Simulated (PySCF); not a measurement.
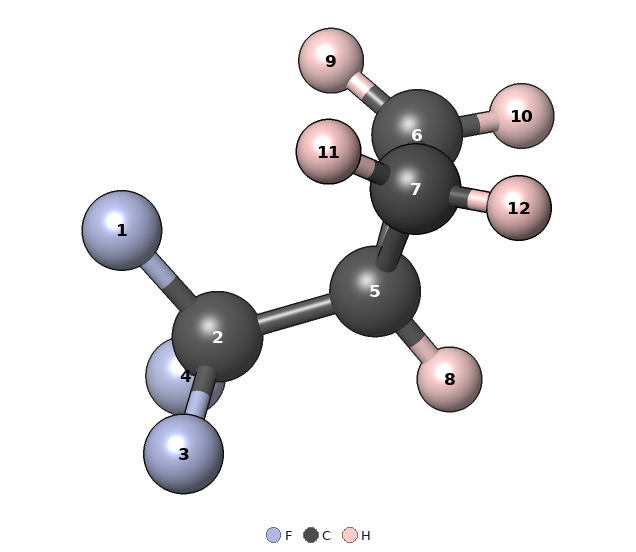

Numbered structure. The computed structure is the end point of a GFN2-xTB optimisation. No frequency run is at hand to confirm it as a minimum.

List the bonds and their lengths.

```tsv
bond	length (Å)	order
F1–C2	1.340	single
C2–F3	1.346	single
C2–F4	1.346	single
C2–C5	1.499	single
C5–C6	1.502	single
C5–C7	1.501	single
C5–H8	1.082	single
C6–C7	1.494	single
C6–H9	1.079	single
C6–H10	1.079	single
C7–H11	1.079	single
C7–H12	1.078	single
```

Run time: the TDDFT CAM-B3LYP/def2-SVPD run behind this (12 atoms in its input) needed 33 s of wall time on one thread (processor not recorded).
